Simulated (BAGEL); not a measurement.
# RI-MP2/6-311+G(d,p) (density fitting with qzvpp-jkfit) run of CH4O2Si (SMILES CO[Si]O)

What is the energy change on altering one bond length of CH4O2Si at RI-MP2/6-311+G** (density fitting with qzvpp-jkfit)? 

Program for the calculation: BAGEL 1.2.2.

22 further runs of the same task are left out: 22 set aside as unsound or not needed.

## 1. The molecule

CH4O2Si: 8 atoms, total charge 0, spin state singlet. As SMILES, `CO[Si]O`. The coordinates come from a PBE0-D4/def2-TZVP relaxation. This is one conformer, not always the lowest.

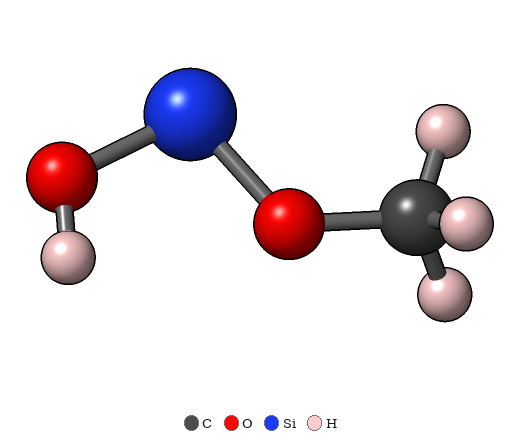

The structure, seen from a chosen angle (carbon dark grey, oxygen red, silicon blue, hydrogen pink).

## 2. A single-point energy at RI-MP2/6-311+G(d,p) (density fitting with qzvpp-jkfit)

Input file calc.json:

```json
{ "bagel": [

{
  "title": "molecule",
  "basis": "6-311+gss.json",
  "df_basis": "qzvpp-jkfit",
  "angstrom": true,
  "geometry": [
    { "atom": "C", "xyz": [   -0.595700,    1.128900,   -0.241700 ] },
    { "atom": "O", "xyz": [    0.002900,   -0.148600,   -0.216100 ] },
    { "atom": "Si", "xyz": [    0.765000,   -0.787100,    1.109800 ] },
    { "atom": "O", "xyz": [    1.218200,   -2.241000,    0.490500 ] },
    { "atom": "H", "xyz": [   -0.124000,    1.736300,   -1.017400 ] },
    { "atom": "H", "xyz": [   -0.496000,    1.649400,    0.718400 ] },
    { "atom": "H", "xyz": [   -1.658300,    1.028200,   -0.474300 ] },
    { "atom": "H", "xyz": [    0.980000,   -2.423400,   -0.425000 ] }
  ]
},
{
  "title": "hf"
},
{
  "title": "mp2",
  "ncore": 8
}

]}
```

The basis set 6-311+G** is read from a file made from the Basis Set Exchange's data (not shown).

On the command line:

```bash
BAGEL_NUM_THREADS=1 BAGEL calc.json > calc.out
```

Standard output:

```text
* using 1 threads per process

  ===============================================================
  ===============================================================

  *** Geometry ***

  { "atom" : "C", "xyz" : [     -1.125710,      2.133312,     -0.456747 ] },
  { "atom" : "O", "xyz" : [      0.005480,     -0.280813,     -0.408370 ] },
  { "atom" : "Si", "xyz" : [      1.445640,     -1.487403,      2.097218 ] },
  { "atom" : "O", "xyz" : [      2.302064,     -4.234876,      0.926911 ] },
  { "atom" : "H", "xyz" : [     -0.234326,      3.281131,     -1.922607 ] },
  { "atom" : "H", "xyz" : [     -0.937304,      3.116914,      1.357579 ] },
  { "atom" : "H", "xyz" : [     -3.133733,      1.943016,     -0.896297 ] },
  { "atom" : "H", "xyz" : [      1.851932,     -4.579562,     -0.803134 ] },

  Number of auxiliary basis functions:      429

  Since a DF basis is specified, we compute 2- and 3-index integrals:
    o Being stored without compression. Storage requirement is 0.049 GB

  Number of basis functions:      120
  Number of electrons      :       40

    * METHOD: MOLECULE                             0.31

  *** RHF ***

  === Nuclear Repulsion ===
   162.3873305719

      * DIIS with orbital gradients will be used.

  === RHF iteration (6-311+gss.json) ===
      0       -478.46438369          0.03226640           0.10
      1       -478.70510662          0.02606047           0.12
      2       -478.96092567          0.00209131           0.12
      3       -478.96466678          0.00094723           0.11
      4       -478.96516194          0.00023502           0.11
      5       -478.96521026          0.00008730           0.12
      6       -478.96521704          0.00003010           0.12
      7       -478.96521828          0.00000655           0.14
      8       -478.96521832          0.00000317           0.14
      9       -478.96521832          0.00000128           0.13
     10       -478.96521833          0.00000050           0.09
     11       -478.96521833          0.00000021           0.09
     12       -478.96521833          0.00000008           0.09
     13       -478.96521833          0.00000003           0.09
     14       -478.96521833          0.00000001           0.09
     15       -478.96521833          0.00000001           0.09
    * SCF iteration converged.

    * Permanent dipole moment:
           (    0.461006,    -0.635873,     0.475805) a.u.

    * METHOD: HF                                   1.99

  *** RHF ***

  === Nuclear Repulsion ===
   162.3873305719

      * DIIS with orbital gradients will be used.

  === RHF iteration (6-311+gss.json) ===
      0       -478.96521833          0.00000000           0.11
    * SCF iteration converged.

    * Permanent dipole moment:
           (    0.461006,    -0.635873,     0.475804) a.u.

  === DF-MP2 calculation ===

    * freezing 8 orbitals
    * 3-index integral transformation done
    * assembly done

      MP2 correlation energy:   -0.6386296992      0.10

      MP2 total energy:       -479.6038480251

    * METHOD: MP2                                  0.35

  ===============================================================
```

It took 3 s on 1 thread of Intel Xeon Platinum 8488C (Sapphire Rapids), shared host; peak memory 0.14 GiB.

## 3. The distorted shape

Input file input.json:

```json
{ "bagel" : [

{
  "title" : "molecule",
  "basis" : "6-311+gss.json",
  "df_basis" : "qzvpp-jkfit",
  "angstrom" : true,
  "geometry" : [
    { "atom" : "C", "xyz" : [      -0.737207,       0.946683,      -0.008994 ] },
    { "atom" : "O", "xyz" : [      -0.138607,      -0.330817,       0.016606 ] },
    { "atom" : "Si", "xyz" : [       0.623493,      -0.969317,       1.342506 ] },
    { "atom" : "O", "xyz" : [       1.076693,      -2.423217,       0.723206 ] },
    { "atom" : "H", "xyz" : [      -0.124000,       1.736300,      -1.017400 ] },
    { "atom" : "H", "xyz" : [      -0.637507,       1.467183,       0.951106 ] },
    { "atom" : "H", "xyz" : [      -1.799807,       0.845983,      -0.241594 ] },
    { "atom" : "H", "xyz" : [       0.838493,      -2.605617,      -0.192294 ] }
  ]
},

{ "title" : "hf" },

{ "title" : "mp2", "ncore" : 8 }

]}
```

The basis set 6-311+G** is read from a file made from the Basis Set Exchange's data (not shown).

On the command line:

```bash
BAGEL_NUM_THREADS=1 BAGEL input.json > input.out
```

Standard output:

```text
* using 1 threads per process

  ===============================================================
  ===============================================================

  *** Geometry ***

  { "atom" : "C", "xyz" : [     -1.393119,      1.788972,     -0.016996 ] },
  { "atom" : "O", "xyz" : [     -0.261929,     -0.625154,      0.031381 ] },
  { "atom" : "Si", "xyz" : [      1.178231,     -1.831744,      2.536969 ] },
  { "atom" : "O", "xyz" : [      2.034655,     -4.579216,      1.366661 ] },
  { "atom" : "H", "xyz" : [     -0.234326,      3.281131,     -1.922607 ] },
  { "atom" : "H", "xyz" : [     -1.204714,      2.772574,      1.797330 ] },
  { "atom" : "H", "xyz" : [     -3.401142,      1.598676,     -0.456546 ] },
  { "atom" : "H", "xyz" : [      1.584522,     -4.923903,     -0.363383 ] },

  Number of auxiliary basis functions:      429

  Since a DF basis is specified, we compute 2- and 3-index integrals:
    o Being stored without compression. Storage requirement is 0.049 GB

  Number of basis functions:      120
  Number of electrons      :       40

    * METHOD: MOLECULE                             0.33

  *** RHF ***

  === Nuclear Repulsion ===
   161.2113007032

      * DIIS with orbital gradients will be used.

  === RHF iteration (6-311+gss.json) ===
      0       -478.41149282          0.03232227           0.14
      1       -478.64875191          0.02656402           0.14
      2       -478.91825989          0.00216114           0.09
      3       -478.92219274          0.00101669           0.09
      4       -478.92274972          0.00023976           0.09
      5       -478.92280280          0.00008627           0.09
      6       -478.92280944          0.00003275           0.09
      7       -478.92281073          0.00000670           0.10
      8       -478.92281077          0.00000309           0.11
      9       -478.92281078          0.00000129           0.09
     10       -478.92281078          0.00000055           0.09
     11       -478.92281078          0.00000023           0.09
     12       -478.92281078          0.00000009           0.09
     13       -478.92281078          0.00000003           0.09
     14       -478.92281078          0.00000001           0.10
     15       -478.92281078          0.00000001           0.09
    * SCF iteration converged.

    * Permanent dipole moment:
           (    0.492203,    -0.495570,     0.349609) a.u.

    * METHOD: HF                                   1.93

  *** RHF ***

  === Nuclear Repulsion ===
   161.2113007032

      * DIIS with orbital gradients will be used.

  === RHF iteration (6-311+gss.json) ===
      0       -478.92281078          0.00000000           0.11
    * SCF iteration converged.

    * Permanent dipole moment:
           (    0.492203,    -0.495571,     0.349609) a.u.

  === DF-MP2 calculation ===

    * freezing 8 orbitals
    * 3-index integral transformation done
    * assembly done

      MP2 correlation energy:   -0.6428995677      0.08

      MP2 total energy:       -479.5657103460

    * METHOD: MP2                                  0.33

  ===============================================================
```

Run time: 2.9 s. Hardware: 1 thread of Intel Xeon Platinum 8488C (Sapphire Rapids), shared host; peak memory 0.14 GiB.

## 4. What came out

At RI-MP2/6-311+G** (density fitting with qzvpp-jkfit), 8 core orbitals frozen:

```
                                                         quantity          value
                                        first shape: total energy  -479.60385 Eh
         first shape: correlation energy (8 core orbitals frozen)     -638.6 mEh
                                    distorted shape: total energy  -479.56571 Eh
     distorted shape: correlation energy (8 core orbitals frozen)     -642.9 mEh
energy change with the C1–H5 bond stretched from 1.092 to 1.420 Å       1.038 eV
```

In words: With the C1–H5 bond stretched from 1.092 to 1.420 Å the energy rises by 1.04 eV (24 kcal/mol). The first shape isn't relaxed at this level, so the change isn't measured from a minimum.
